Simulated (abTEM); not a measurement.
# Monolayer BP: contrast against defocus

Monolayer BP, with a = 3.216 Å in the plane. Simulated picture (abTEM, multislice) for a parallel beam of 80 keV electrons through the single layer, with a spherical aberration of 2.0 µm and a 35 mrad aperture. Underfocus counts as positive. On the right, the intensity at the marked columns in five pictures at separate settings of the focus.

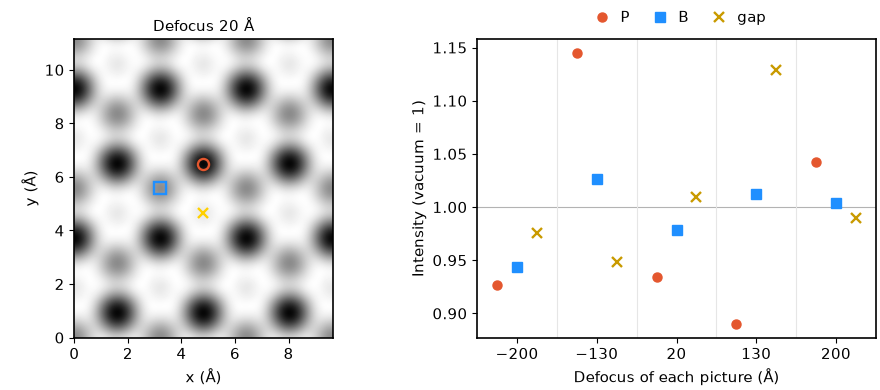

The P column is dark at a defocus of 130 Å (0.89 of the vacuum level) and bright at −130 Å (1.15). Whether atoms look dark or bright is a matter of focus, which is why such pictures are read beside a simulation. In the picture shown, the darkest of these places is the P column (0.93) and the brightest the gap (1.01).

Measured cost: 4.9 s on 1 thread of Arm Neoverse V1, shared host (abTEM, HRTEM image, BP).
